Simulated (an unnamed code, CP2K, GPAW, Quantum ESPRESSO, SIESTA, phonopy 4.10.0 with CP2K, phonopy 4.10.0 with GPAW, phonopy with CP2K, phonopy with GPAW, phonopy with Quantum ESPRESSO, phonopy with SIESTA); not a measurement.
# SnO2 (P-6m2): zone-centre modes from displaced atoms, part 2 of 3

Aim: the zone-centre modes of SnO2 (P-6m2) from the forces on displaced atoms, in more than one program.

Quantum ESPRESSO 7.5; DFT LDA, plane waves, GBRV ultrasoft pseudopotentials (first level; the others are named where they enter).

So far, highest optical zone-centre mode (no LO-TO term) (cm⁻¹): step 5 (from forces to phonons, Quantum ESPRESSO LDA (own cell)) 646.

## Step 8: From forces to phonons, GPAW LDA (own cell)

Level of this step: DFT LDA, scalar-relativistic, plane waves, GPAW PAW setups (phonopy 4.10.0 with GPAW).

Contents of phonons.py:

```python
import numpy as np
import phonopy

ph = phonopy.load('phonopy_disp.yaml', produce_fc=False, is_nac=False)
f = np.load('forces.npy')
ph.forces = f - f.mean(axis=1, keepdims=True)
ph.produce_force_constants()
ph.symmetrize_force_constants()
ph.run_qpoints([[0, 0, 0]])
print('THz', np.round(ph.qpoints.frequencies[0], 3))
ph.set_irreps([0, 0, 0], degeneracy_tolerance=0.05)
ph.show_irreps()
```

Started as:

```
$ python phonons.py
```

The log of the run:

```text
THz [-0.     0.     0.     1.648  1.648 10.665 10.665 16.167 19.481]

-------------------------------
  Irreducible representations
-------------------------------
q-point: [0. 0. 0.]
Point group: -6m2
Point group at q-point: -6m2

Original rotation matrices:

     1         2         3         4         5         6
 --------  --------  --------  --------  --------  --------
  1  0  0  -1  1  0   0 -1  0   1  0  0  -1  1  0   0 -1  0
  0  1  0  -1  0  0   1 -1  0   0  1  0  -1  0  0   1 -1  0
  0  0  1   0  0 -1   0  0  1   0  0 -1   0  0  1   0  0 -1

     7         8         9        10        11        12
 --------  --------  --------  --------  --------  --------
  0 -1  0   1  0  0  -1  1  0   0 -1  0   1  0  0  -1  1  0
 -1  0  0   1 -1  0   0  1  0  -1  0  0   1 -1  0   0  1  0
  0  0 -1   0  0  1   0  0 -1   0  0  1   0  0 -1   0  0  1

Transformation matrix:

 1.000  0.000  0.000
 0.000  1.000  0.000
 0.000  0.000  1.000

Rotation matrices after transformation matrix:

     E        S3        C3        sgh       C3        S3
 --------  --------  --------  --------  --------  --------
  1  0  0  -1  1  0   0 -1  0   1  0  0  -1  1  0   0 -1  0
  0  1  0  -1  0  0   1 -1  0   0  1  0  -1  0  0   1 -1  0
  0  0  1   0  0 -1   0  0  1   0  0 -1   0  0  1   0  0 -1

    C'2       sgv       C'2       sgv       C'2       sgv
 --------  --------  --------  --------  --------  --------
  0 -1  0   1  0  0  -1  1  0   0 -1  0   1  0  0  -1  1  0
 -1  0  0   1 -1  0   0  1  0  -1  0  0   1 -1  0   0  1  0
  0  0 -1   0  0  1   0  0 -1   0  0  1   0  0 -1   0  0  1

Character table:

  1 (  -0.000): Not found. Try adjusting tolerance value in IRREPS.
    ( 3,   0.0) ( 2, 180.0) ( 0,   0.0) ( 1,   0.0) ( 0,   0.0) ( 2, 180.0)
    ( 1, 180.0) ( 1,   0.0) ( 1, 180.0) ( 1,   0.0) ( 1, 180.0) ( 1,   0.0)

  4 (   1.648): E''
    ( 2,   0.0) ( 1,   0.0) ( 1, 180.0) ( 2, 180.0) ( 1, 180.0) ( 1,   0.0)
    ( 0,   0.0) ( 0,   0.0) ( 0,   0.0) ( 0,   0.0) ( 0,   0.0) ( 0,   0.0)

  6 (  10.665): E'
    ( 2,   0.0) ( 1, 180.0) ( 1, 180.0) ( 2,   0.0) ( 1, 180.0) ( 1, 180.0)
    ( 0,   0.0) ( 0,   0.0) ( 0,   0.0) ( 0,   0.0) ( 0,   0.0) ( 0,   0.0)

  8 (  16.167): A2''
    ( 1,   0.0) ( 1, 180.0) ( 1,   0.0) ( 1, 180.0) ( 1,   0.0) ( 1, 180.0)
    ( 1, 180.0) ( 1,   0.0) ( 1, 180.0) ( 1,   0.0) ( 1, 180.0) ( 1,   0.0)

  9 (  19.481): A1'
    ( 1,   0.0) ( 1,   0.0) ( 1,   0.0) ( 1,   0.0) ( 1,   0.0) ( 1,   0.0)
    ( 1,   0.0) ( 1,   0.0) ( 1,   0.0) ( 1,   0.0) ( 1,   0.0) ( 1,   0.0)
```

Worked out from the results:

```
highest optical zone-centre mode (no LO-TO term) : 649.8 cm⁻¹
lowest optical zone-centre mode                  : 54.98 cm⁻¹
```

No LO-TO term; unit eigenvectors of the mass-weighted matrix. The modes at Γ (shares of kinetic energy by element, %):

```tsv
mode	frequency (cm⁻¹)	Sn %	O %
1	0.0	79	21
2	0.0	79	21
3	0.0	79	21
4	55.0	0	100
5	55.0	0	100
6	355.8	21	79
7	355.8	21	79
8	539.3	21	79
9	649.8	0	100
```

The highest optical mode goes from 646 cm⁻¹ in the first level to 650 cm⁻¹, in a cell 0.8 % smaller, which alone would push it that way.

## Step 9: Side by side: Quantum ESPRESSO LDA GBRV ultrasoft 45 (own cell) and GPAW LDA 650 (own cell)

Modes are matched by rank at each shared wavevector, so modes of unlike symmetry can be paired where their order differs.

Worked out from the results:

| Property | Result |
| --- | --- |
| root-mean-square difference | 13.8 cm⁻¹ |
| largest difference | 23.6 cm⁻¹ |

Mode numbers are those of the first run; the acoustic modes at Γ are left out. Frequencies side by side, by row:

```tsv
q (reciprocal lattice)	mode	Quantum ESPRESSO LDA GBRV ultrasoft 45 (own cell) (cm⁻¹)	GPAW LDA 650 (own cell) (cm⁻¹)
0 0 0	4	78.58	54.98
0 0 0	5	78.58	54.98
0 0 0	6	358.4	355.8
0 0 0	7	358.4	355.8
0 0 0	8	537.6	539.3
0 0 0	9	646.5	649.8
```

The largest difference on the solved modes is 23.6 cm⁻¹, 3.7 % of the first level's highest frequency, between 79 and 55 cm⁻¹ as paired by rank.

## Step 10: Relaxing the cell, CP2K LDA DZVP-MOLOPT-SR-GTH

A level has its own equilibrium cell, which is sought here; levels that aren't relaxed below take the first one's cell. Gaussian orbitals (DZVP-MOLOPT-SR-GTH) carry the states and a plane-wave grid the density; both limit the forces.

This step: DFT LDA, Gaussian and plane waves, DZVP-MOLOPT-SR-GTH basis, GTH pseudopotentials (CP2K 2026.2).

Contents of relax.py:

```python
import os
import numpy as np
from ase.io import read, write
from ase.units import Rydberg
from ase.calculators.cp2k import CP2K
from ase.constraints import FixSymmetry
from ase.optimize import BFGS
from ase.filters import FrechetCellFilter

INP = '''&FORCE_EVAL
 &DFT
  &XC
   &XC_FUNCTIONAL PADE
   &END
  &END
  &MGRID
   REL_CUTOFF 60
  &END
  &QS
   EPS_DEFAULT 1E-12
  &END
  &KPOINTS
   SCHEME MONKHORST-PACK 15 15 1
   GAMMA_CENTERED T
  &END
  &SCF
   EPS_SCF 2E-8
   SCF_GUESS ATOMIC
   ADDED_MOS 8
   &DIAGONALIZATION
   &END
   &MIXING
    METHOD BROYDEN_MIXING
    ALPHA 0.2
    NBUFFER 10
   &END
   &SMEAR
    METHOD FERMI_DIRAC
    ELECTRONIC_TEMPERATURE 1160
   &END
  &END
 &END
&END'''

def calculator(label):
    return CP2K(command='mpirun -n 2 cp2k.psmp -s', label=label, xc=None, basis_set='DZVP-MOLOPT-SR-GTH', basis_set_file='BASIS_MOLOPT',
                potential_file='GTH_POTENTIALS', pseudo_potential='GTH-PADE', cutoff=1200 * Rydberg, max_scf=200,
                stress_tensor=True, print_level='MEDIUM', inp=INP)

atoms = read('POSCAR')
atoms.set_constraint(FixSymmetry(atoms, symprec=1e-3))
atoms.calc = calculator('relax')
opt = BFGS(FrechetCellFilter(atoms, mask=[1, 1, 0, 0, 0, 1]), trajectory='relax.traj')
if not opt.run(fmax=0.002, steps=80):
    raise RuntimeError('relaxation not converged')
print('cell', atoms.cell.cellpar().round(4), 'volume per atom', round(atoms.get_volume() / len(atoms), 4))
```

Contents of POSCAR:

```
Sn O 
 1.0000000000000000
     3.0424441114349521    0.0000000000000000    0.0000000000000000
    -1.5212220807174761    2.6348338756632854    0.0000000000000000
     0.0000000000000000    0.0000000000000000   20.0000000000000000
 Sn  O  
   1   2
Direct
  0.3333333333333335  0.6666666666666667  0.5000000000000000
  0.6666666666666667  0.3333333333333334  0.5605088000000000
  0.6666666666666667  0.3333333333333334  0.4394912000000001
```

Started as:

```
$ python relax.py
```

The log of the run:

```text
[clock times left out]
Step          Energy          fmax
BFGS:    0     -967.636533        0.084712
BFGS:    1     -967.636762        0.068338
BFGS:    2     -967.637109        0.022893
BFGS:    3     -967.637128        0.018587
BFGS:    4     -967.637148        0.001574
cell [  3.0492   3.0492  20.      90.      90.     120.    ] volume per atom 53.6814
```

Hardware: 2 MPI ranks of Arm Neoverse V2, shared host.

The steps of the relaxation:

```tsv
step	energy less that of the first step (eV)	largest force (eV/Å)	volume (Å³)
1	0.0000	0.0439	160.33
2	-0.0002	0.0259	160.46
3	-0.0006	0.0229	160.91
4	-0.0006	0.0186	160.96
5	-0.0006	0.0016	161.04
```

```tsv
cell as run	before	after	change
a (Å)	3.042	3.049	+0.2 %
b (Å)	3.042	3.049	+0.2 %
```

The relaxed structure:

```cif
data_structure
_symmetry_space_group_name_H-M 'P 1'
_symmetry_Int_Tables_number 1
_cell_length_a 3.0492
_cell_length_b 3.0492
_cell_length_c 20.0000
_cell_angle_alpha 90.000
_cell_angle_beta 90.000
_cell_angle_gamma 120.000
_cell_volume 161.04
loop_
_atom_site_label
_atom_site_type_symbol
_atom_site_fract_x
_atom_site_fract_y
_atom_site_fract_z
_atom_site_occupancy
Sn1 Sn 0.33333 0.66667 0.50000 1
O2 O 0.66667 0.33333 0.56057 1
O3 O 0.66667 0.33333 0.43943 1
```

Numbers from this step:

```yaml
area_per_atom: 2.684 Å²
```

The free energy falls by 0.2 meV an atom, and the optimiser's largest gradient, the cell's included, ends at 0.002 eV/Å.

## Step 11: Forces on displaced atoms, CP2K LDA DZVP-MOLOPT-SR-GTH (own cell)

In this tall cell the chosen directions point almost along c, so the in-plane shifts are only some thousandths of an Å and the in-plane and shear modes carry more noise.

Contents of forces.py:

```python
import os
import numpy as np
from ase.io import read, write
from ase.units import Rydberg
from ase.calculators.cp2k import CP2K
from glob import glob

INP = '''&FORCE_EVAL
 &DFT
  &XC
   &XC_FUNCTIONAL PADE
   &END
  &END
  &MGRID
   REL_CUTOFF 60
  &END
  &QS
   EPS_DEFAULT 1E-12
  &END
  &KPOINTS
   SCHEME MONKHORST-PACK 15 15 1
   GAMMA_CENTERED T
  &END
  &SCF
   EPS_SCF 2E-8
   SCF_GUESS ATOMIC
   ADDED_MOS 8
   &DIAGONALIZATION
   &END
   &MIXING
    METHOD BROYDEN_MIXING
    ALPHA 0.2
    NBUFFER 10
   &END
   &SMEAR
    METHOD FERMI_DIRAC
    ELECTRONIC_TEMPERATURE 1160
   &END
  &END
 &END
&END'''

def calculator(label):
    return CP2K(command='mpirun -n 2 cp2k.psmp -s', label=label, xc=None, basis_set='DZVP-MOLOPT-SR-GTH', basis_set_file='BASIS_MOLOPT',
                potential_file='GTH_POTENTIALS', pseudo_potential='GTH-PADE', cutoff=1200 * Rydberg, max_scf=200,
                stress_tensor=False, print_level='MEDIUM', inp=INP)

forces = []
for name in sorted(glob('POSCAR-*')):
    atoms = read(name, format='vasp')
    atoms.calc = calculator(name.replace('POSCAR', 'disp'))
    forces.append(atoms.get_forces())
    print(name, 'energy', round(atoms.get_potential_energy(), 6), 'eV  largest force', round(float(abs(forces[-1]).max()), 5), 'eV/A', flush=True)
    atoms.calc.close()
np.save('forces.npy', np.array(forces))
```

Contents of POSCAR:

```
Sn O 
 1.0000000000000000
     3.0492432152899944    0.0000000000000000    0.0000000000000000
    -1.5246216076449972    2.6407220867584771    0.0000000000000000
     0.0000000000000000    0.0000000000000000   20.0000000000000000
 Sn  O  
   1   2
Direct
  0.3333333333333333  0.6666666666666666  0.5000000000000000
  0.6666666666666667  0.3333333333333333  0.5605728000000000
  0.6666666666666667  0.3333333333333333  0.4394272000000000
```

Contents of displace.py:

```python
import phonopy
from phonopy.interface.calculator import read_crystal_structure, write_supercells_with_displacements

cell, info = read_crystal_structure('POSCAR', interface_mode='vasp')
ph = phonopy.Phonopy(cell, supercell_matrix=[1, 1, 1], primitive_matrix='P')
ph.generate_displacements(distance=0.02)
write_supercells_with_displacements('vasp', ph.supercell, ph.supercells_with_displacements)
ph.save('phonopy_disp.yaml')
print(len(ph.supercells_with_displacements), 'displaced supercells of', len(ph.supercell), 'atoms')
```

Started as:

```
$ python displace.py
$ python forces.py
```

The log of the run:

```text
POSCAR-001 energy -967.632162 eV  largest force 0.49943 eV/A
POSCAR-002 energy -967.633554 eV  largest force 0.35781 eV/A
POSCAR-003 energy -967.633473 eV  largest force 0.37405 eV/A
```

Numbers from this step:

* net force left over, by displaced cell: 7.00e-5, 0.00278, 0.00356 eV/Å

The largest force components lie between 0.36 and 0.50 eV/Å.

## Step 12: Force constants by phonopy, CP2K LDA DZVP-MOLOPT-SR-GTH (own cell)

phonons.py is that of step 8.

Started as:

```
$ python phonons.py
```

The log of the run:

```text
THz [-3.197 -3.197 -0.    -0.    -0.    10.115 10.115 15.651 19.294]

-------------------------------
  Irreducible representations
-------------------------------
q-point: [0. 0. 0.]
Point group: -6m2
Point group at q-point: -6m2

Original rotation matrices:

     1         2         3         4         5         6
 --------  --------  --------  --------  --------  --------
  1  0  0  -1  1  0   0 -1  0   1  0  0  -1  1  0   0 -1  0
  0  1  0  -1  0  0   1 -1  0   0  1  0  -1  0  0   1 -1  0
  0  0  1   0  0 -1   0  0  1   0  0 -1   0  0  1   0  0 -1

     7         8         9        10        11        12
 --------  --------  --------  --------  --------  --------
[...]
Transformation matrix:

 1.000  0.000  0.000
 0.000  1.000  0.000
 0.000  0.000  1.000

Rotation matrices after transformation matrix:

     E        S3        C3        sgh       C3        S3
 --------  --------  --------  --------  --------  --------
[...]
C'2       sgv       C'2       sgv       C'2       sgv
 --------  --------  --------  --------  --------  --------
[...]
-1  0  0   1 -1  0   0  1  0  -1  0  0   1 -1  0   0  1  0
  0  0 -1   0  0  1   0  0 -1   0  0  1   0  0 -1   0  0  1

Character table:

  1 (  -3.197): E''
    ( 2,   0.0) ( 1,   0.0) ( 1, 180.0) ( 2, 180.0) ( 1, 180.0) ( 1,   0.0)
    ( 0,   0.0) ( 0,   0.0) ( 0,   0.0) ( 0,   0.0) ( 0,   0.0) ( 0,   0.0)

  3 (   0.000): Not found. Try adjusting tolerance value in IRREPS.
    ( 3,   0.0) ( 2, 180.0) ( 0,   0.0) ( 1,   0.0) ( 0,   0.0) ( 2, 180.0)
[...]
6 (  10.115): E'
[...]
8 (  15.651): A2''
[...]
9 (  19.294): A1'
    ( 1,   0.0) ( 1,   0.0) ( 1,   0.0) ( 1,   0.0) ( 1,   0.0) ( 1,   0.0)
    ( 1,   0.0) ( 1,   0.0) ( 1,   0.0) ( 1,   0.0) ( 1,   0.0) ( 1,   0.0)
```

Numbers from this step:

* highest optical zone-centre mode (no LO-TO term): 643.6 cm⁻¹
* lowest optical zone-centre mode: -106.6 cm⁻¹

No LO-TO term; unit eigenvectors of the mass-weighted matrix. Modes at Γ, with each element's share of the kinetic energy (negative means imaginary):

```tsv
mode	frequency (cm⁻¹)	Sn %	O %
1	-106.6	0	100
2	-106.6	0	100
3	0.0	79	21
4	0.0	79	21
5	0.0	79	21
6	337.4	21	79
7	337.4	21	79
8	522.1	21	79
9	643.6	0	100
```

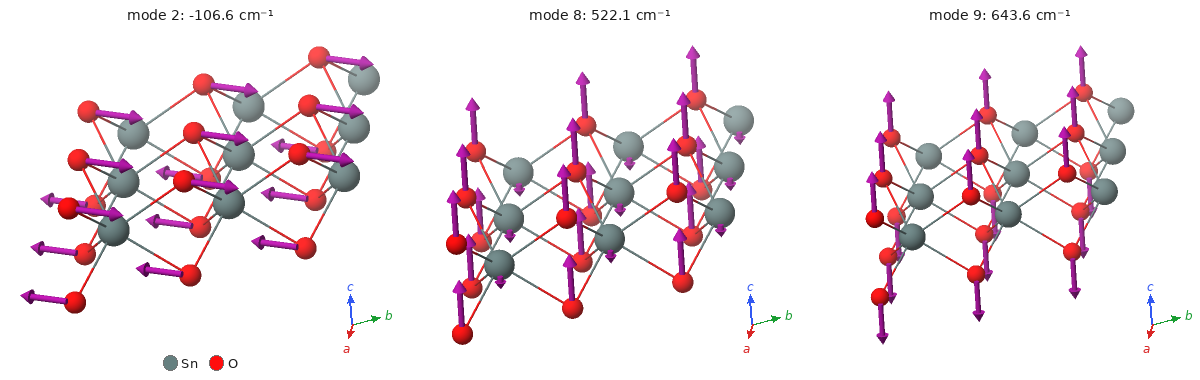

Displacement patterns of modes 2, 8 and 9 at Γ; arrows are exaggerated. 3×3×1 cells are drawn.

The highest optical mode goes from 646.5 cm⁻¹ in the first level to 643.6 cm⁻¹, in a cell 0.4 % larger, which alone would push it that way. An imaginary mode of 107i cm⁻¹ appears.

## Step 13: The two compared: Quantum ESPRESSO LDA GBRV ultrasoft 45 (own cell) and CP2K LDA DZVP-MOLOPT-SR-GTH 1200 (own cell)

Modes are paired by rank here, not by symmetry.

Numbers from this step:

```yaml
root_mean_square_difference: 107.8 cm⁻¹
largest_difference: 185.2 cm⁻¹
```

Mode numbers are those of the first run; the acoustic modes at Γ are left out. Frequencies side by side, by row:

```tsv
q (reciprocal lattice)	mode	Quantum ESPRESSO LDA GBRV ultrasoft 45 (own cell) (cm⁻¹)	CP2K LDA DZVP-MOLOPT-SR-GTH 1200 (own cell) (cm⁻¹)
0 0 0	4	78.58	-106.6
0 0 0	5	78.58	-106.6
0 0 0	6	358.4	337.4
0 0 0	7	358.4	337.4
0 0 0	8	537.6	522.1
0 0 0	9	646.5	643.6
```

The largest difference on the solved modes is 185.2 cm⁻¹, 29 % of the first level's highest frequency, between 79 and 107i cm⁻¹ as paired by rank.

## Step 14: The level's own cell, SIESTA LDA TZP

A level has its own equilibrium cell, which is sought here; levels that aren't relaxed below take the first one's cell. Strictly confined atomic orbitals (TZP) keep the basis small; forces then carry an error of the basis and a ripple from the real-space grid.

This step: DFT LDA, numerical atomic orbitals (TZP), PseudoDojo norm-conserving pseudopotentials converted to PSML (SIESTA 5.4.2).

Contents of relax.py:

```python
import os
import numpy as np
from ase.io import read, write
from ase.units import Rydberg
from ase.calculators.siesta import Siesta
from ase.calculators.siesta.parameters import Species
from ase.constraints import FixSymmetry
from ase.optimize import BFGS
from ase.filters import FrechetCellFilter

def calculator(label):
    return Siesta(label='siesta', directory=label, command='mpirun -n 2 siesta < PREFIX.fdf > PREFIX.out', xc='PW92', basis_set='TZP',
                  energy_shift=0.02 * Rydberg, mesh_cutoff=800 * Rydberg, spin='non-polarized', pseudo_path=os.path.abspath('pseudo'), symlink_pseudos=True,
                  species=[Species(symbol=e, basis_set='TZP', pseudopotential=e + '.psml') for e in ['Sn', 'O']],
                  fdf_arguments={'kgrid.MonkhorstPack': ['15 0 0 0.0', '0 15 0 0.0', '0 0 1 0.0'], 'SCF.DM.Tolerance': 1e-6, 'MaxSCFIterations': 200, 'SCF.MustConverge': True,
                                 'ElectronicTemperature': '0.1 eV', 'SCF.Mixer.Weight': 0.2, 'SCF.Mixer.History': 8, 'Diag.ParallelOverK': True,
                                 'Grid.CellSampling': ['0.5 0.5 0.0', '0.5 0.0 0.5', '0.0 0.5 0.5']})

atoms = read('POSCAR')
atoms.set_constraint(FixSymmetry(atoms, symprec=1e-3))
atoms.calc = calculator('relax')
opt = BFGS(FrechetCellFilter(atoms, mask=[1, 1, 0, 0, 0, 1]), trajectory='relax.traj')
if not opt.run(fmax=0.002, steps=80):
    raise RuntimeError('relaxation not converged')
print('cell', atoms.cell.cellpar().round(4), 'volume per atom', round(atoms.get_volume() / len(atoms), 4))
```

Contents of POSCAR:

```
Sn O 
 1.0000000000000000
     3.0424441114349521    0.0000000000000000    0.0000000000000000
    -1.5212220807174761    2.6348338756632854    0.0000000000000000
     0.0000000000000000    0.0000000000000000   20.0000000000000000
 Sn  O  
   1   2
Direct
  0.3333333333333335  0.6666666666666667  0.5000000000000000
  0.6666666666666667  0.3333333333333334  0.5605088000000000
  0.6666666666666667  0.3333333333333334  0.4394912000000001
```

Started as:

```
$ python relax.py
```

The log of the run:

```text
[clock times left out]
Step          Energy          fmax
BFGS:    0    -3032.424229        0.161807
BFGS:    1    -3032.425086        0.096801
BFGS:    2    -3032.425691        0.022449
BFGS:    3    -3032.425711        0.016984
BFGS:    4    -3032.425742        0.003859
BFGS:    5    -3032.425742        0.000365
cell [  3.0362   3.0362  20.      90.      90.     120.    ] volume per atom 53.2236
```

Hardware: 2 MPI ranks.

The steps of the relaxation:

```tsv
step	energy less that of the first step (eV)	largest force (eV/Å)	volume (Å³)
1	0.0000	0.1618	160.33
2	-0.0009	0.0968	160.17
3	-0.0015	0.0149	159.85
4	-0.0015	0.0124	159.81
5	-0.0015	0.0039	159.68
6	-0.0015	0.0004	159.67
```

```tsv
cell as run	before	after	change
a (Å)	3.042	3.036	-0.2 %
b (Å)	3.042	3.036	-0.2 %
```

The relaxed structure:

```xyz
3
Lattice="3.0362 0.0000 0.0000 -1.5181 2.6294 0.0000 0.0000 0.0000 20.0000" Properties=species:S:1:pos:R:3
Sn    0.0000    1.7530   10.0000
O     1.5181    0.8765   11.2048
O     1.5181    0.8765    8.7952
```

Worked out from the results:

| Quantity | Value |
| --- | --- |
| area per atom | 2.661 Å² |

The free energy falls by 0.5 meV an atom, and the optimiser's largest gradient, the cell's included, ends at 3.6e-4 eV/Å.

(Part 2 of 3 ends here.)

[Host names and launcher messages were left out of these logs when they were recorded.]

[Logs are printed without paths, hosts, clocks, repeated set-up lines and the standing remarks that a program may print on its own settings, such as how far it seeks lower states.]

[Hosts, paths, dates, database ids (printed as entryN), source tags and the programs' standing remarks are cut or masked in the printed files.]
